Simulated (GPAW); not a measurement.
## Run report: CCuO, geometry relaxation (part 1 of 5)

System: CCuO (Cu(CO)), multiplicity 2, SMILES [O+]#[C-]->[Cu].
Method: OLYP/plane waves, UKS, dispersion D3(0), scalar-relativistic datasets (GPAW 26.7.0).

The atoms were displaced at random from an optimised geometry.

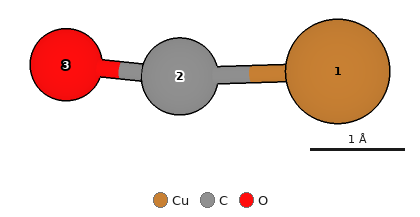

The starting structure (ball-and-stick view, seen at a tilt; atoms are numbered from 1 in the order of the input). Sticks mark near contacts.

Input (run.py)
```python
import numpy as np
from ase import Atoms
from ase.calculators.mixing import SumCalculator
from ase.io import write
from ase.optimize import LBFGSLineSearch
from ase.units import Bohr
from dftd3.ase import DFTD3
from gpaw import GPAW, PW, setup_paths
from gpaw.atom.configurations import parameters
from gpaw.atom.generator import Generator

positions_bohr = np.array(
              [[  0.056204,  -0.051427,  -3.163985],
               [ -0.047464,  -0.119835,   0.219448],
               [  0.088071,   0.056728,   2.649209]])
mol = Atoms(["Cu", "C", "O"], positions=positions_bohr * Bohr)
mol.set_cell([13.0, 13.0, 13.0])
mol.center()
mol.set_initial_magnetic_moments([1 / len(mol)] * len(mol))

for symbol in ["C", "Cu", "O"]:
    Generator(symbol, xcname="GGA_X_OPTX+GGA_C_LYP", scalarrel=True, nofiles=True, txt=None).run(**parameters[symbol])
setup_paths.insert(0, ".")

calc = GPAW(mode={"name": "pw", "ecut": 450},
            maxiter=80,
            random=True,
            occupations={"name": "marzari-vanderbilt", "width": 0.01, "fixmagmom": True},
            symmetry="off",
            xc="GGA_X_OPTX+GGA_C_LYP",
            txt="-")
mol.calc = SumCalculator([DFTD3(method="OLYP", damping="d3zero"), calc])

opt = LBFGSLineSearch(mol, trajectory="molecule.traj")
converged = opt.run(fmax=0.05, steps=60)
print("Converged:", converged)
print(f"Final energy = {mol.get_potential_energy():.5f} eV")
print(f"r(O2-C1): {mol.get_distance(2, 1):.4f} Ang")
print(f"r(C1-Cu0): {mol.get_distance(1, 0):.4f} Ang")
write("relaxed.xyz", mol)
```

Hardware: 1 thread of Arm Neoverse V1, 24 GiB of memory available, shared host.

Run as:
```bash
python3 -u run.py | tee run.out
```

What the program printed
```
__  _  _
 | _ |_)|_||  |
 |__||  | ||/\| - 26.7.0

units:  Angstrom and eV
cores:  1
OpenMP: False

Versions:
  Python: 3.12.14
  ASE:    3.29.0
  Numpy:  2.5.5
  Scipy:  1.18.1
  Libxc:  7.0.0

        _gpaw.cpython-312-aarch64-linux-gnu.so

Input parameters:
  mode=PW(ecut=450),
  maxiter=80,
  occupations=Occupations(name='marzari-vanderbilt', width=0.01, fixmagmom=True),
  random=True,
  symmetry=Symmetry(point_group=False, time_reversal=False),
  xc=XC(name='GGA_X_OPTX+GGA_C_LYP')
Initializing wave functions with random numbers
         .-------------------------------.
        /|                               |
       / |                               |
      /  |                               |
     /   |                               |
    /    |                               |
   /     |                               |
  /      |                               |
 *       |                               |
 |       |                               |
 |       |           O                   |
 |       |                               |
 |       |           C                   |
 |       |                               |
 |       |           Cu                  |
 |       |                               |
 |       .-------------------------------.
 |      /                               /
 |     /                               /
 |    /                               /
 |   /                               /
 |  /                               /
 | /                               /
 |/                               /
 *-------------------------------*

Atoms  # Å, Bohr magnetons
|   | symbol |        x |        y |        z |    initial magnetic moments |
|---|--------|----------|----------|----------|-----------------------------|
| 0 |     Cu | 6.518998 | 6.489483 | 4.961895 | ( 0.0000,  0.0000,  0.3333) |
| 1 |      C | 6.464139 | 6.453283 | 6.752331 | ( 0.0000,  0.0000,  0.3333) |
| 2 |      O | 6.535861 | 6.546717 | 8.038105 | ( 0.0000,  0.0000,  0.3333) |

Unit cell  # Å
| periodic |         x |         y |         z |   lengths |    angles |
|----------|-----------|-----------|-----------|-----------|-----------|
|       no | 13.000000 |  0.000000 |  0.000000 | 13.000000 | 90.000000 |
|       no |  0.000000 | 13.000000 |  0.000000 | 13.000000 | 90.000000 |
|       no |  0.000000 |  0.000000 | 13.000000 | 13.000000 | 90.000000 |

Number of symmetries: 1
Symmetry operations  # r_c * U_cc + t_c -> r_c
|   | kind |            matrix            |
|---|------|------------------------------|
| 0 |  E   |  1, 0, 0,  0, 1, 0,  0, 0, 1 |

BZ-sampling:
  Number of BZ points: 1
  Number of IBZ points: 1

  Monkhorst-Pack size: [1, 1, 1]
  Monkhorst-Pack shift: [0, 0, 0]

K-points  # in reciprocal-cell coordinates
|   |                                coordinates |     weight |
|---|--------------------------------------------|------------|
| 0 | (  0.00000000,   0.00000000,   0.00000000) | 1.00000000 |

Plane wave coefficients: 23749
Cutoff: 450.00000000000006 eV

Spin-components: 2 (collinear spins)
Bands:           17
Projectors:      16
Spin-degeneracy: 1
Datatype:        float64

  Storage: CPU
  Wave functions: 12_919_456 bytes (12_919_456 per core)
  Projectors: 10_639_552 bytes (10_639_552 per core)

Parallelization:
  kpt:    1
  domain: 1
  band:   1

Density:
  Valence electrons: 21.0
  Components: 2
  Grid points: [64 64 64]
  Charge: 0.0  # |e|

Potential:
  Grid points: [64 64 64]

species:
  Cu:
    name:    Copper
    Z:       29.0
    valence: 11
    core:    18
    charge:  0.0  # [|e|]
    file:    Cu.GGA_X_OPTX+GGA_C_LYP
    compensation charges:
      type: gauss
      rc: 0.33  # [Å]
      lmax: 2
    cutoffs:
      filter: 2.06  # [Å]
      core: 2.38  # [Å]
    projectors
    | kind |    occ | energy [eV] | rcut [Å] |
    |------|--------|-------------|----------|
    |   4s |  1.000 |      -4.216 |    1.164 |
    |   4p |  0.000 |      -0.697 |    1.164 |
    |   3d | 10.000 |      -4.921 |    1.058 |
    |    s |        |      22.995 |    1.164 |
    |    p |        |      26.514 |    1.164 |
    |    d |        |      22.290 |    1.058 |

    Using partial waves for Cu as LCAO basis

  C:
    name:    Carbon
    Z:       6.0
    valence: 4
    core:    2
    charge:  0.0  # [|e|]
    file:    C.GGA_X_OPTX+GGA_C_LYP
    compensation charges:
      type: gauss
      rc: 0.20  # [Å]
      lmax: 2
    cutoffs:
      filter: 1.14  # [Å]
      core: 1.14  # [Å]
    projectors
    | kind |    occ | energy [eV] | rcut [Å] |
    |------|--------|-------------|----------|
    |   2s |  2.000 |     -13.806 |    0.635 |
    |   2p |  2.000 |      -5.153 |    0.635 |
    |    s |        |      13.405 |    0.635 |
    |    p |        |      22.059 |    0.635 |
    |    d |        |       0.000 |    0.635 |

    Using partial waves for C as LCAO basis

  O:
    name:    Oxygen
    Z:       8.0
    valence: 6
    core:    2
    charge:  0.0  # [|e|]
    file:    O.GGA_X_OPTX+GGA_C_LYP
    compensation charges:
      type: gauss
      rc: 0.21  # [Å]
      lmax: 2
    cutoffs:
      filter: 1.17  # [Å]
      core: 0.83  # [Å]
    projectors
    | kind |    occ | energy [eV] | rcut [Å] |
    |------|--------|-------------|----------|
    |   2s |  2.000 |     -24.147 |    0.688 |
    |   2p |  4.000 |      -8.970 |    0.598 |
    |    s |        |       3.065 |    0.688 |
    |    p |        |      18.241 |    0.598 |
    |    d |        |       0.000 |    0.619 |

    Using partial waves for O as LCAO basis

Reference energy: -48112.094032  # eV

eigensolver:
  PPCG
  Converge bands: occupied
  niter=2

density mixing:
  MSR1-Mixer
  Pratt-step length: 0.05
  Maximum mixing coefficient: 0.75
  Old densities: 10
  SVD Regularization: 0.005
  Good broyden scale: 1.0
  Trust region scale: 1.0
  Backstep threshold: 4.0
  History deletion threshold: 6.0
  Fourier metric: weight=20.0, sigma=0.015

occupation numbers:
  Fixed magnetic moment: 1.000
  Marzari-Vanderbilt:
    width: 0.0100  # eV

poisson solver:
  ecut: 3600.0000000000005  # eV

xc functional:
  name: GGA_X_OPTX+GGA_C_LYP with 2 nearest neighbor stencil

Initialization done in: 1.903 s

convergence criteria:
- Maximum [total energy] change in last 3 cyles: 0.0005 eV / valence electron
- Maximum integral of absolute [dens]ity change: 0.0001 electrons / valence electron
- Maximum integral of absolute [eigenst]ate change: 4e-08 eV^2 / valence electron
maximum number of iterations: 80

SCF iterations
|iter     |     time |      energy | eigst |  dens |  magmom |
|---------|----------|-------------|-------|-------|---------|
|iter:   1| 00:00:03 |  276.987860 | +3.21 |       |  +0.9928|
|iter:   2| 00:00:05 |   66.730454 | +2.01 | +0.06 |  +0.9931|
|iter:   3| 00:00:07 |  -14.193441 | +2.05 | -0.37 |  +0.9939|
|iter:   4| 00:00:09 |  -27.401835 | +1.22 | -0.50 |  +0.9944|
|iter:   5| 00:00:12 |  -24.401675 | -0.85 | -0.56 |  +0.9947|
|iter:   6| 00:00:14 |  -15.806207 | -0.06 | -0.54 |  +0.9956|
|iter:   7| 00:00:16 |  -15.848706 | -0.64 | -0.75 |  +0.9959|
|iter:   8| 00:00:19 |  -15.242186 | -1.65 | -0.78 |  +0.9971|
|iter:   9| 00:00:21 |  -14.468434 | -1.16 | -0.85 |  +0.9991|
|iter:  10| 00:00:23 |  -14.610882 | -1.45 | -0.72 |  +0.9985|
|iter:  11| 00:00:26 |  -14.221565 | -2.12 | -0.94 |  +0.9997|
|iter:  12| 00:00:28 |  -13.811008 | -1.48 | -1.05 |  +1.0013|
|iter:  13| 00:00:30 |  -13.689963 | -1.75 | -0.88 |  +1.0007|
|iter:  14| 00:00:33 |  -13.716424 | -1.90 | -1.35 |  +1.0003|
|iter:  15| 00:00:35 |  -13.688187 | -2.62 | -1.37 |  +1.0001|
|iter:  16| 00:00:37 |  -13.689646 | -3.17 | -1.61 |  +1.0000|
|iter:  17| 00:00:40 |  -13.689390c| -3.84 | -1.94 |  +1.0000|
|iter:  18| 00:00:42 |  -13.688870c| -4.04 | -2.16 |  +1.0000|
|iter:  19| 00:00:44 |  -13.688992c| -4.48 | -2.64 |  +1.0000|
|iter:  20| 00:00:47 |  -13.688831c| -4.52 | -2.91 |  +1.0000|
|iter:  21| 00:00:49 |  -13.688872c| -5.31 | -3.46 |  +1.0000|
|iter:  22| 00:00:51 |  -13.688906c| -5.62 | -3.71 |  +1.0000|
|iter:  23| 00:00:54 |  -13.688883c| -6.24 | -3.85 |  +1.0000|
|iter:  24| 00:00:56 |  -13.688880c| -7.51c| -4.28c|  +1.0000|

Converged in 24 steps
SCF loop duration: 54.233 s (2.260 s/step)
Energy contributions relative to reference atoms: (reference = -48112.094032)

Energy contributions:
  Kinetic:         -13.643267
  Coulomb:           6.868448
  Zero:              0.117357
  External:          0.000000
  Xc:               -7.032233
  Entropy:           0.000815
  Spinorbit:         0.000000
  ----------------------------
  Free energy:     -13.688880
  Extrapolated:    -13.688880

dipole moment: (-0.107227, -0.116800, -0.115459)  # |e|*Ang

Total magnetic moment: (0.000000, 0.000000, 1.000000)

Local magnetic moments
|        x |        y |        z |
|----------|----------|----------|
| 0.000000 | 0.000000 | 0.212203 |  # Cu   0
| 0.000000 | 0.000000 | 0.076668 |  # C    1
| 0.000000 | 0.000000 | 0.031129 |  # O    2

Fermi levels: -3.673, -6.582
Eigenvalues  # (at kpt = [0.000, 0.000, 0.000])
| band index |      eig [eV] | occ [0-1] |      eig [eV] | occ [0-1] |
|------------|---------------|-----------|---------------|-----------|
|          0 |       -26.904 |     1.000 |       -26.802 |     1.000 |
|        ... |               |           |               |           |
|          3 |       -10.206 |     1.000 |       -10.116 |     1.000 |
|          4 |       -10.188 |     1.000 |        -9.963 |     1.000 |
|          5 |        -7.407 |     1.000 |        -7.294 |     1.000 |
|          6 |        -7.386 |     1.000 |        -7.241 |     1.000 |
|          7 |        -6.927 |     1.000 |        -6.821 |     1.000 |
|          8 |        -6.926 |     1.000 |        -6.820 |     1.000 |
|          9 |        -6.773 |     1.000 |        -6.592 |     1.000 |
|         10 |        -3.775 |     1.000 |        -3.201 |     0.000 |
|         11 |        -3.392 |     0.000 |        -3.048 |     0.000 |
|         12 |        -3.376 |     0.000 |        -2.902 |     0.000 |
|         13 |        -0.445 |     0.000 |        -0.356 |     0.000 |
|         14 |        -0.258 |     0.000 |        -0.127 |     0.000 |
|         15 |        -0.248 |     0.000 |        -0.084 |     0.000 |
|         16 |         0.276 |     0.000 |         0.398 |     0.000 |

Gap: 0.382 eV
Transition (v -> c):
  (s=0, k=0, n=10, [0.00, 0.00, 0.00]) -> (s=0, k=0, n=11, [0.00, 0.00, 0.00])
No difference between direct/indirect transitions
vacuum-level: 0.170  # V

Forces  # eV/Ang
|        x |        y |        z |
|----------|----------|----------|
|  0.33952 |  0.35303 | -0.80748 |  # Cu   0
| -0.27764 | -0.18103 |  9.62141 |  # C    1
|  0.09774 | -0.01910 | -8.89862 |  # O    2

Force computation time: 0.537  # s
                 Step     Time          Energy          fmax
LBFGSLineSearch:    0 00:00:57      -13.729934        9.633293
         .-------------------------------.
        /|                               |
       / |                               |
      /  |                               |
     /   |                               |
    /    |                               |
   /     |                               |
  /      |                               |
 *       |                               |
 |       |                               |
 |       |           O                   |
 |       |                               |
 |       |           C                   |
 |       |                               |
 |       |           Cu                  |
 |       |                               |
 |       .-------------------------------.
 |      /                               /
 |     /                               /
 |    /                               /
 |   /                               /
 |  /                               /
 | /                               /
 |/                               /
 *-------------------------------*

Atoms  # Å, Bohr magnetons
|   | symbol |        x |        y |        z |    initial magnetic moments |
|---|--------|----------|----------|----------|-----------------------------|
| 0 |     Cu | 6.523853 | 6.494532 | 4.950357 | ( 0.0000,  0.0000,  0.2122) |
| 1 |      C | 6.460165 | 6.450691 | 6.889867 | ( 0.0000,  0.0000,  0.0767) |
| 2 |      O | 6.537259 | 6.546445 | 7.910896 | ( 0.0000,  0.0000,  0.0311) |

Unit cell  # Å
| periodic |         x |         y |         z |   lengths |    angles |
|----------|-----------|-----------|-----------|-----------|-----------|
|       no | 13.000000 |  0.000000 |  0.000000 | 13.000000 | 90.000000 |
|       no |  0.000000 | 13.000000 |  0.000000 | 13.000000 | 90.000000 |
|       no |  0.000000 |  0.000000 | 13.000000 | 13.000000 | 90.000000 |

Initialization done in: 1.564 s

convergence criteria:
- Maximum [total energy] change in last 3 cyles: 0.0005 eV / valence electron
- Maximum integral of absolute [dens]ity change: 0.0001 electrons / valence electron
- Maximum integral of absolute [eigenst]ate change: 4e-08 eV^2 / valence electron
maximum number of iterations: 80
```

The GPAW run behind this (3 atoms in its input) took 9.7 min of wall time on one thread of Arm Neoverse V1. The machine was shared with other jobs, which can slow a run.
